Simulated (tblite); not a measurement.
Run report: C6H9FOSi, geometry relaxation (part 1 of 2)

C6H9FOSi, computed with GFN2-xTB geometry optimisation, gas phase (tblite 0.8.0).

It belongs to a series of runs on one base structure; here: H on Si replaced by F.

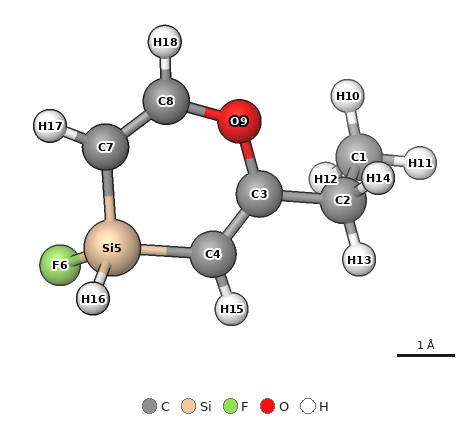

**Figure 1.** The input geometry (ball-and-stick view, seen at a tilt; atoms are numbered from 1 in the order of the input).

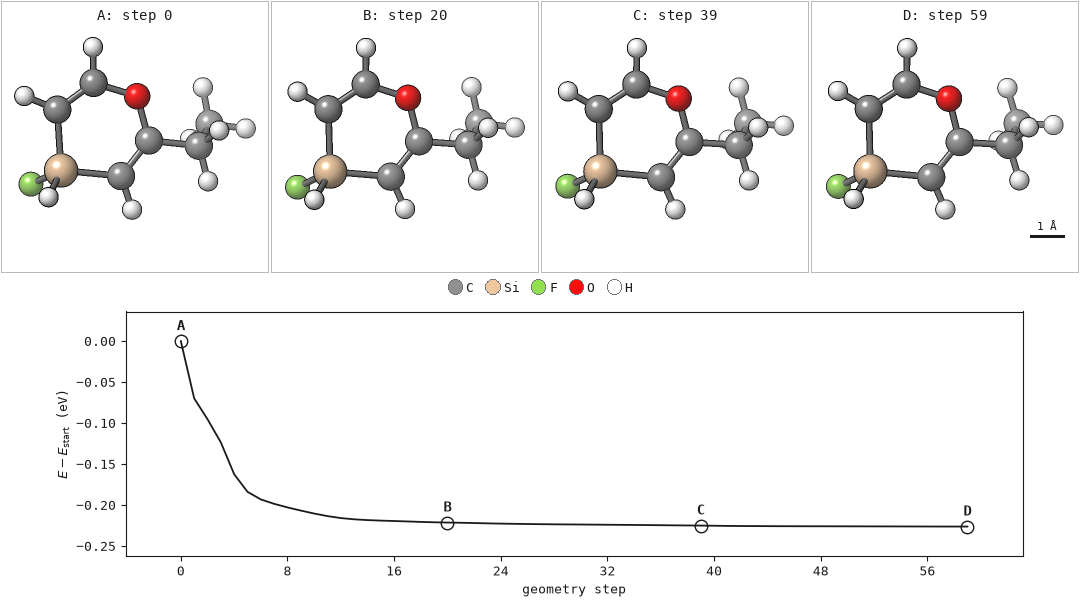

**Figure 2.** Frames of the relaxation (ball-and-stick view, seen at a tilt) above the curves, on which the letters mark them (steps are counted from 0).

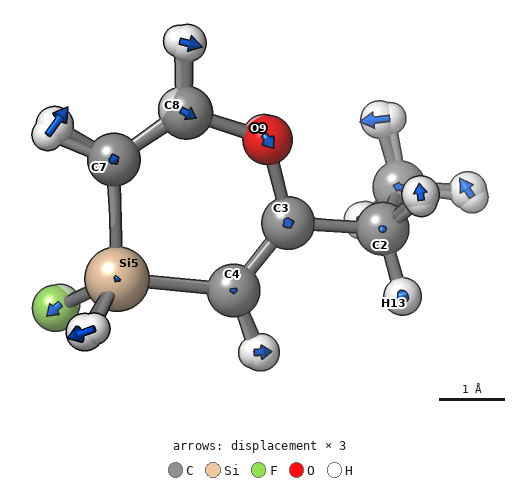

**Figure 3.** Start (faint) and end (solid) with the displacements as blue arrows, magnified 3 times (ball-and-stick view, seen at a tilt). The two geometries are laid on each other by the best rigid fit. The largest move after the best rigid fit is that of H17, 0.19 Å. Largest moves by element: H 0.19 Å, F 0.10 Å, O 0.10 Å, C 0.10 Å, Si 0.03 Å. Distances before and after: Si5–C7 1.824 → 1.861 Å, C8–O9 1.383 → 1.348 Å, C3–O9 1.392 → 1.361 Å, Si5–F6 1.592 → 1.623 Å. Among the angles that change: F6–Si5–H16 110.9° → 102.7°, C3–C4–H15 122.4° → 116.7°, Si5–C4–H15 115.6° → 121.3°. After 59 geometry steps the energy has fallen by 0.226 eV. The largest force component goes from 1.1 to 0.007 eV/Å. (Atoms are counted from 1 in the order of the input.)

The input and output of the run follow.

Input
```
{"job": {"kind": "relax", "xc": "GFN2-xTB", "basis": "xTB"}, "charge": 0, "multiplicity": 1}
C     -2.623200     0.334900     0.514900
C     -1.754200     0.337000    -0.733900
C     -0.286100     0.127800    -0.377000
C      0.357500    -0.995000    -0.709000
Si     2.123800    -1.259400    -0.295400
F      2.262300    -2.486200     0.710200
C      2.509200     0.302200     0.565800
C      1.585500     1.258900     0.717000
O      0.279100     1.226200     0.265500
H     -2.362700     1.149200     1.201600
H     -3.683000     0.474200     0.230100
H     -2.554700    -0.611100     1.064000
H     -2.104400    -0.451200    -1.395400
H     -1.859500     1.281400    -1.263100
H     -0.133700    -1.817500    -1.201000
H      2.959500    -1.464600    -1.496500
H      3.509600     0.413400     0.967800
H      1.766100     2.186200     1.222900
```

The first line tells a small driver script what to run in tblite; the rest is the geometry in Å.

Launch command:
```bash
OMP_NUM_THREADS=1 python <driver script> task.json out
```

Log
```
step      E/eV     max force
  0    -761.43204    1.207
  1    -761.50183    0.520
  2    -761.52727    0.506
  3    -761.55553    0.442
  4    -761.59438    0.530
  5    -761.61583    0.358
  6    -761.62512    0.242
  7    -761.63050    0.189
  8    -761.63487    0.142
  9    -761.63872    0.151
 10    -761.64235    0.177
 11    -761.64547    0.145
 12    -761.64785    0.114
 13    -761.64939    0.077
 14    -761.65033    0.072
 15    -761.65096    0.055
 16    -761.65146    0.061
 17    -761.65199    0.057
 18    -761.65254    0.070
 19    -761.65300    0.058
 20    -761.65332    0.045
 21    -761.65359    0.044
 22    -761.65393    0.052
 23    -761.65431    0.047
 24    -761.65464    0.051
 25    -761.65489    0.050
 26    -761.65511    0.042
 27    -761.65532    0.037
 28    -761.65549    0.029
 29    -761.65562    0.031
 30    -761.65574    0.033
 31    -761.65588    0.032
 32    -761.65601    0.030
 33    -761.65614    0.032
 34    -761.65626    0.029
 35    -761.65641    0.031
 36    -761.65658    0.035
 37    -761.65673    0.030
 38    -761.65687    0.029
 39    -761.65703    0.037
 40    -761.65723    0.040
 41    -761.65743    0.033
 42    -761.65757    0.024
 43    -761.65765    0.028
 44    -761.65772    0.024
 45    -761.65779    0.023
 46    -761.65783    0.015
 47    -761.65786    0.014
 48    -761.65788    0.013
 49    -761.65791    0.015
 50    -761.65794    0.016
 51    -761.65798    0.015
 52    -761.65801    0.019
 53    -761.65804    0.021
 54    -761.65808    0.017
 55    -761.65811    0.014
 56    -761.65815    0.014
 57    -761.65819    0.014
 58    -761.65821    0.011
 59    -761.65822    0.007
```

Trajectory as extended XYZ (Å, eV, eV/Å), 27 of the 60 frames kept, from step=0 to step=59
```
18
Properties=species:S:1:pos:R:3:forces:R:3 step=0 energy=-761.43204
C    -2.6232    0.3349    0.5149   -0.7650   0.2090   0.3700
C    -1.7542    0.3370   -0.7339    0.5030   0.1280   0.4300
C    -0.2861    0.1278   -0.3770   -0.0830   0.3970  -0.1250
C     0.3575   -0.9950   -0.7090   -0.0850  -0.0130   0.1250
Si    2.1238   -1.2594   -0.2954    0.3620   0.0340  -1.1170
F     2.2623   -2.4862    0.7102    0.2390  -0.7620   0.4020
C     2.5092    0.3022    0.5658    0.1020   0.7790   0.4880
C     1.5855    1.2589    0.7170   -0.6560  -0.8310  -0.5790
O     0.2791    1.2262    0.2655    0.3570  -0.7220  -0.1640
H    -2.3627    1.1492    1.2016    0.0570  -0.2190  -0.2330
H    -3.6830    0.4742    0.2301    0.4730  -0.0620   0.1220
H    -2.5547   -0.6111    1.0640    0.1120   0.2050  -0.2120
H    -2.1044   -0.4512   -1.3954    0.2380  -0.1390  -0.0600
H    -1.8595    1.2814   -1.2631    0.0030   0.1950   0.0450
H    -0.1337   -1.8175   -1.2010   -0.4660   0.2650  -0.0450
H     2.9595   -1.4646   -1.4965   -0.0690  -0.2050   0.3420
H     3.5096    0.4134    0.9678   -0.2780   0.4170   0.0830
H     1.7661    2.1862    1.2229   -0.0440   0.3220   0.1270
18
Properties=species:S:1:pos:R:3:forces:R:3 step=2 energy=-761.52727
C    -2.6388    0.3396    0.5238    0.1810   0.0010  -0.0470
C    -1.7447    0.3413   -0.7221   -0.0970   0.0770   0.0540
C    -0.2851    0.1338   -0.3820   -0.0090  -0.0810  -0.0850
C     0.3536   -0.9939   -0.7050    0.0910  -0.2030  -0.0190
Si    2.1351   -1.2588   -0.3195    0.0380  -0.0960   0.1860
F     2.2700   -2.5049    0.7174    0.1510  -0.0380  -0.2040
C     2.5134    0.3126    0.5744   -0.2960   0.0350  -0.0690
C     1.5664    1.2475    0.7066    0.2240  -0.2040   0.0160
O     0.2859    1.2053    0.2593   -0.1590  -0.0600  -0.0930
H    -2.3608    1.1441    1.1961    0.0470   0.0560   0.0480
H    -3.6735    0.4731    0.2326   -0.1310   0.0320  -0.0300
H    -2.5515   -0.6050    1.0577    0.0490   0.0220  -0.0430
H    -2.0943   -0.4531   -1.3947    0.2990   0.0940   0.1510
H    -1.8590    1.2868   -1.2602    0.0310   0.0540   0.1450
H    -0.1502   -1.8079   -1.2023   -0.3750   0.2580  -0.0050
H     2.9603   -1.4730   -1.4888    0.2100  -0.2760  -0.0760
H     3.5028    0.4298    0.9727   -0.0090   0.4610   0.2090
H     1.7615    2.1890    1.2225   -0.2460  -0.1330  -0.1370
18
Properties=species:S:1:pos:R:3:forces:R:3 step=5 energy=-761.61583
C    -2.6374    0.3479    0.5274    0.1330  -0.0090  -0.0620
C    -1.7394    0.3555   -0.7064    0.1150  -0.0640  -0.2030
C    -0.2804    0.1216   -0.3973   -0.0130   0.0380   0.2330
C     0.3555   -1.0120   -0.7023    0.0090  -0.0920  -0.1150
Si    2.1533   -1.2733   -0.3246   -0.1090  -0.0910   0.1170
F     2.3034   -2.5339    0.6955    0.1090   0.0510  -0.1960
C     2.5090    0.3108    0.5767    0.0810  -0.0970  -0.0290
C     1.5491    1.2262    0.6973    0.0190   0.0350  -0.0060
O     0.2772    1.1803    0.2436   -0.0430   0.3400   0.1040
H    -2.3518    1.1480    1.1986   -0.0160   0.0970   0.1160
H    -3.6759    0.4765    0.2329    0.0170   0.0430   0.0140
H    -2.5401   -0.5983    1.0469    0.0000  -0.1000   0.1010
H    -2.0438   -0.4446   -1.3760   -0.1450  -0.0510  -0.1290
H    -1.8536    1.3034   -1.2355    0.0580   0.0680   0.0530
H    -0.2251   -1.7650   -1.2071   -0.0200  -0.1070  -0.0350
H     2.9918   -1.5246   -1.4872    0.0800  -0.1570   0.0490
H     3.4806    0.5156    1.0042   -0.1600   0.0910  -0.0040
H     1.7189    2.1724    1.2018   -0.1170   0.0070  -0.0090
18
Properties=species:S:1:pos:R:3:forces:R:3 step=7 energy=-761.63050
C    -2.6308    0.3489    0.5259    0.0170  -0.0150   0.0480
C    -1.7334    0.3553   -0.7122    0.0250  -0.0410   0.0200
C    -0.2780    0.1187   -0.3897   -0.0510   0.1460   0.0860
C     0.3542   -1.0160   -0.7060   -0.0200   0.0030  -0.0220
Si    2.1522   -1.2798   -0.3219   -0.0210   0.0410  -0.1490
F     2.3161   -2.5388    0.6821    0.1050  -0.1230  -0.0220
C     2.5086    0.3074    0.5754   -0.0670   0.0230  -0.0110
C     1.5477    1.2229    0.6950   -0.0910   0.0960  -0.0140
O     0.2732    1.1903    0.2451    0.0190  -0.0570  -0.0060
H    -2.3510    1.1528    1.2041   -0.0160  -0.0430  -0.0230
H    -3.6742    0.4794    0.2339    0.1390   0.0190   0.0300
H    -2.5378   -0.6010    1.0494    0.0050   0.0370   0.0180
H    -2.0416   -0.4454   -1.3796   -0.1330  -0.0040  -0.1340
H    -1.8491    1.3102   -1.2281    0.0820   0.0240   0.0040
H    -0.2407   -1.7624   -1.2099    0.0750  -0.0560   0.0110
H     3.0016   -1.5431   -1.4832   -0.0110  -0.0990   0.1360
H     3.4691    0.5371    1.0106   -0.0610  -0.0050  -0.0150
H     1.7050    2.1699    1.1976    0.0050   0.0540   0.0430
18
Properties=species:S:1:pos:R:3:forces:R:3 step=9 energy=-761.63872
C    -2.6245    0.3479    0.5269   -0.0030  -0.0110   0.0260
C    -1.7303    0.3524   -0.7160   -0.0890   0.0160   0.0700
C    -0.2782    0.1210   -0.3813   -0.0750  -0.0030  -0.1310
C     0.3511   -1.0141   -0.7087    0.0170  -0.0100   0.0310
Si    2.1486   -1.2814   -0.3267    0.0130   0.0220  -0.0030
F     2.3293   -2.5469    0.6718    0.0650  -0.0480  -0.0470
C     2.5026    0.3077    0.5735   -0.0870   0.0600  -0.0090
C     1.5445    1.2268    0.6935   -0.0600   0.0660   0.0130
O     0.2708    1.1961    0.2469   -0.0580  -0.1260  -0.0400
H    -2.3515    1.1532    1.2064    0.0410  -0.0500  -0.0420
H    -3.6651    0.4823    0.2361    0.0430   0.0060   0.0020
H    -2.5364   -0.6011    1.0531    0.0250   0.0390   0.0000
H    -2.0505   -0.4452   -1.3903   -0.0170   0.1210  -0.0010
H    -1.8411    1.3143   -1.2240    0.0650  -0.0420   0.0100
H    -0.2420   -1.7664   -1.2107    0.0830   0.0390   0.0480
H     3.0064   -1.5590   -1.4730    0.0160  -0.0790   0.0570
H     3.4591    0.5458    1.0120   -0.0220  -0.0500  -0.0250
H     1.6986    2.1728    1.1989    0.0430   0.0520   0.0420
18
Properties=species:S:1:pos:R:3:forces:R:3 step=11 energy=-761.64547
C    -2.6194    0.3467    0.5294   -0.0140   0.0060  -0.0130
C    -1.7328    0.3513   -0.7152   -0.0280   0.0350  -0.0130
C    -0.2822    0.1206   -0.3832   -0.0190  -0.0580  -0.1070
C     0.3494   -1.0126   -0.7086    0.0730  -0.0710   0.0200
Si    2.1467   -1.2819   -0.3301    0.0370   0.0040   0.1400
F     2.3462   -2.5575    0.6584    0.0170   0.0430  -0.0650
C     2.4921    0.3121    0.5714   -0.0190   0.0190  -0.0090
C     1.5366    1.2336    0.6926   -0.0440   0.0020   0.0190
O     0.2640    1.1941    0.2459   -0.0930   0.0230  -0.0090
H    -2.3484    1.1509    1.2063    0.0920   0.0200   0.0160
H    -3.6551    0.4855    0.2382   -0.1050  -0.0010  -0.0130
H    -2.5331   -0.5992    1.0566    0.0320  -0.0340   0.0190
H    -2.0590   -0.4364   -1.3996    0.0070   0.1110   0.0500
H    -1.8296    1.3160   -1.2191    0.0000   0.0010   0.0070
H    -0.2393   -1.7672   -1.2086    0.0370   0.0070   0.0160
H     3.0128   -1.5800   -1.4601    0.0390  -0.0430  -0.0220
H     3.4476    0.5517    1.0119   -0.0080  -0.0650  -0.0320
H     1.6946    2.1787    1.2023   -0.0040   0.0010  -0.0060
18
Properties=species:S:1:pos:R:3:forces:R:3 step=14 energy=-761.65033
C    -2.6185    0.3468    0.5313   -0.0090   0.0170   0.0010
C    -1.7351    0.3541   -0.7154    0.0240   0.0180  -0.0190
C    -0.2845    0.1166   -0.3916    0.0280   0.0070   0.0410
C     0.3536   -1.0162   -0.7062    0.0040  -0.0040   0.0050
Si    2.1508   -1.2810   -0.3244    0.0350   0.0000  -0.0270
F     2.3604   -2.5638    0.6457    0.0070  -0.0180   0.0420
C     2.4821    0.3177    0.5697   -0.0030  -0.0030   0.0100
C     1.5251    1.2381    0.6930   -0.0240  -0.0220  -0.0010
O     0.2526    1.1937    0.2440    0.0130   0.0140  -0.0060
H    -2.3373    1.1503    1.2070    0.0370  -0.0030   0.0000
H    -3.6565    0.4873    0.2399   -0.0190  -0.0080   0.0410
H    -2.5278   -0.5999    1.0598    0.0060   0.0090  -0.0240
H    -2.0664   -0.4220   -1.4039   -0.0360  -0.0120  -0.0260
H    -1.8223    1.3198   -1.2153   -0.0330   0.0640   0.0050
H    -0.2339   -1.7693   -1.2066    0.0200  -0.0480  -0.0130
H     3.0198   -1.5982   -1.4513    0.0030   0.0180   0.0050
H     3.4391    0.5499    1.0089    0.0060  -0.0100  -0.0070
H     1.6900    2.1825    1.2035   -0.0590  -0.0190  -0.0280
18
Properties=species:S:1:pos:R:3:forces:R:3 step=16 energy=-761.65146
C    -2.6188    0.3480    0.5314    0.0200   0.0060  -0.0080
C    -1.7345    0.3561   -0.7171   -0.0260   0.0070  -0.0040
C    -0.2835    0.1156   -0.3916   -0.0290  -0.0010  -0.0010
C     0.3555   -1.0179   -0.7051   -0.0190   0.0130   0.0030
Si    2.1541   -1.2809   -0.3232   -0.0150  -0.0210  -0.0290
F     2.3633   -2.5652    0.6458    0.0080  -0.0070   0.0390
C     2.4799    0.3185    0.5699    0.0020  -0.0180   0.0070
C     1.5213    1.2374    0.6934    0.0150  -0.0100  -0.0030
O     0.2503    1.1949    0.2432    0.0200  -0.0410  -0.0180
H    -2.3317    1.1502    1.2073    0.0040  -0.0170  -0.0150
H    -3.6593    0.4872    0.2431    0.0370   0.0030   0.0490
H    -2.5262   -0.5998    1.0588    0.0020   0.0250  -0.0330
H    -2.0704   -0.4188   -1.4059   -0.0110   0.0080  -0.0180
H    -1.8235    1.3247   -1.2143   -0.0110   0.0160   0.0190
H    -0.2304   -1.7732   -1.2068    0.0330  -0.0100   0.0090
H     3.0217   -1.6002   -1.4498    0.0110   0.0200  -0.0020
H     3.4381    0.5476    1.0074    0.0010   0.0170   0.0070
H     1.6852    2.1819    1.2018   -0.0410   0.0100  -0.0030
18
Properties=species:S:1:pos:R:3:forces:R:3 step=18 energy=-761.65254
C    -2.6173    0.3497    0.5308    0.0280  -0.0070  -0.0050
C    -1.7357    0.3588   -0.7196   -0.0360  -0.0020  -0.0050
C    -0.2847    0.1141   -0.3918   -0.0440  -0.0180  -0.0520
C     0.3561   -1.0190   -0.7040   -0.0130  -0.0040  -0.0040
Si    2.1561   -1.2826   -0.3236   -0.0440  -0.0220   0.0280
F     2.3676   -2.5671    0.6482   -0.0010   0.0330   0.0060
C     2.4778    0.3178    0.5706    0.0130  -0.0230   0.0010
C     1.5184    1.2359    0.6933    0.0270  -0.0030  -0.0090
O     0.2491    1.1935    0.2410   -0.0070  -0.0370  -0.0110
H    -2.3254    1.1492    1.2068   -0.0010   0.0030  -0.0010
H    -3.6594    0.4876    0.2503    0.0250   0.0250   0.0240
H    -2.5240   -0.5982    1.0556    0.0140  -0.0130  -0.0090
H    -2.0754   -0.4145   -1.4096    0.0090   0.0340  -0.0070
H    -1.8252    1.3312   -1.2113    0.0100  -0.0250   0.0170
H    -0.2248   -1.7780   -1.2064    0.0140   0.0090   0.0130
H     3.0250   -1.6016   -1.4483    0.0150   0.0170  -0.0110
H     3.4366    0.5474    1.0066   -0.0030   0.0220   0.0150
H     1.6765    2.1821    1.1998   -0.0070   0.0120   0.0120
18
Properties=species:S:1:pos:R:3:forces:R:3 step=20 energy=-761.65332
C    -2.6148    0.3506    0.5305    0.0070  -0.0120   0.0160
C    -1.7382    0.3608   -0.7216    0.0030  -0.0080  -0.0050
C    -0.2878    0.1123   -0.3949    0.0050  -0.0070  -0.0330
C     0.3557   -1.0202   -0.7035   -0.0050  -0.0200  -0.0120
Si    2.1555   -1.2850   -0.3230   -0.0150   0.0090   0.0250
F     2.3711   -2.5671    0.6506   -0.0070   0.0290   0.0030
C     2.4768    0.3162    0.5713    0.0070   0.0020   0.0030
C     1.5171    1.2344    0.6925   -0.0030  -0.0040  -0.0130
O     0.2478    1.1900    0.2386   -0.0120  -0.0010  -0.0010
H    -2.3203    1.1486    1.2063    0.0110   0.0120   0.0130
H    -3.6578    0.4896    0.2574   -0.0010   0.0310   0.0000
H    -2.5212   -0.5979    1.0525    0.0230  -0.0370   0.0120
H    -2.0790   -0.4094   -1.4134   -0.0050   0.0180  -0.0210
H    -1.8258    1.3353   -1.2080    0.0110  -0.0120  -0.0040
H    -0.2201   -1.7816   -1.2056   -0.0230  -0.0130  -0.0080
H     3.0282   -1.6018   -1.4472   -0.0080   0.0190   0.0090
H     3.4351    0.5488    1.0070   -0.0020   0.0110   0.0150
H     1.6691    2.1826    1.1987    0.0140  -0.0180   0.0010
18
Properties=species:S:1:pos:R:3:forces:R:3 step=23 energy=-761.65431
C    -2.6108    0.3498    0.5329   -0.0010   0.0000   0.0050
C    -1.7407    0.3618   -0.7244    0.0230  -0.0010   0.0020
C    -0.2901    0.1092   -0.4027    0.0290  -0.0010   0.0330
C     0.3538   -1.0244   -0.7050   -0.0050  -0.0110  -0.0160
Si    2.1530   -1.2856   -0.3199    0.0260   0.0280  -0.0270
F     2.3736   -2.5631    0.6555   -0.0080  -0.0110   0.0260
C     2.4766    0.3153    0.5726   -0.0140   0.0270   0.0020
C     1.5149    1.2320    0.6897   -0.0280   0.0010   0.0050
O     0.2453    1.1853    0.2352    0.0120   0.0110  -0.0180
H    -2.3125    1.1486    1.2076    0.0250  -0.0330   0.0060
H    -3.6551    0.4966    0.2660    0.0160  -0.0040   0.0020
H    -2.5146   -0.6024    1.0503    0.0010   0.0160   0.0030
H    -2.0845   -0.4011   -1.4216   -0.0220  -0.0130  -0.0150
H    -1.8251    1.3384   -1.2052    0.0020   0.0190  -0.0130
H    -0.2188   -1.7882   -1.2062   -0.0370  -0.0200  -0.0200
H     3.0298   -1.5978   -1.4442   -0.0260   0.0160   0.0240
H     3.4333    0.5520    1.0101   -0.0070  -0.0030   0.0070
H     1.6632    2.1801    1.1976    0.0150  -0.0180  -0.0070
18
Properties=species:S:1:pos:R:3:forces:R:3 step=25 energy=-761.65489
C    -2.6078    0.3490    0.5344    0.0160   0.0040  -0.0200
C    -1.7409    0.3623   -0.7265    0.0020   0.0030  -0.0040
C    -0.2901    0.1066   -0.4061   -0.0080  -0.0150   0.0150
C     0.3525   -1.0284   -0.7073   -0.0010  -0.0020  -0.0100
Si    2.1526   -1.2844   -0.3185   -0.0030  -0.0020  -0.0020
F     2.3746   -2.5603    0.6601   -0.0110   0.0030   0.0100
C     2.4756    0.3162    0.5735   -0.0120   0.0050  -0.0050
C     1.5119    1.2305    0.6883   -0.0040   0.0090   0.0150
O     0.2440    1.1833    0.2317    0.0070   0.0010  -0.0260
H    -2.3054    1.1465    1.2092    0.0300  -0.0400   0.0050
H    -3.6525    0.5010    0.2717    0.0200  -0.0210   0.0020
H    -2.5101   -0.6047    1.0493   -0.0120   0.0290  -0.0030
H    -2.0896   -0.3961   -1.4277   -0.0050  -0.0030   0.0170
H    -1.8243    1.3413   -1.2040    0.0060   0.0030   0.0010
H    -0.2205   -1.7937   -1.2080   -0.0160   0.0110  -0.0030
H     3.0293   -1.5941   -1.4409   -0.0020   0.0030  -0.0050
H     3.4315    0.5538    1.0126   -0.0150  -0.0040   0.0050
H     1.6604    2.1773    1.1966    0.0070   0.0180   0.0070
```

Run time: the GFN2-xTB geometry optimisation behind this (18 atoms in its input) took 0.4 s on one thread of Intel Xeon 6975P-C, with a peak memory of 0.18 GiB. The host was shared with other jobs, which can slow a run.
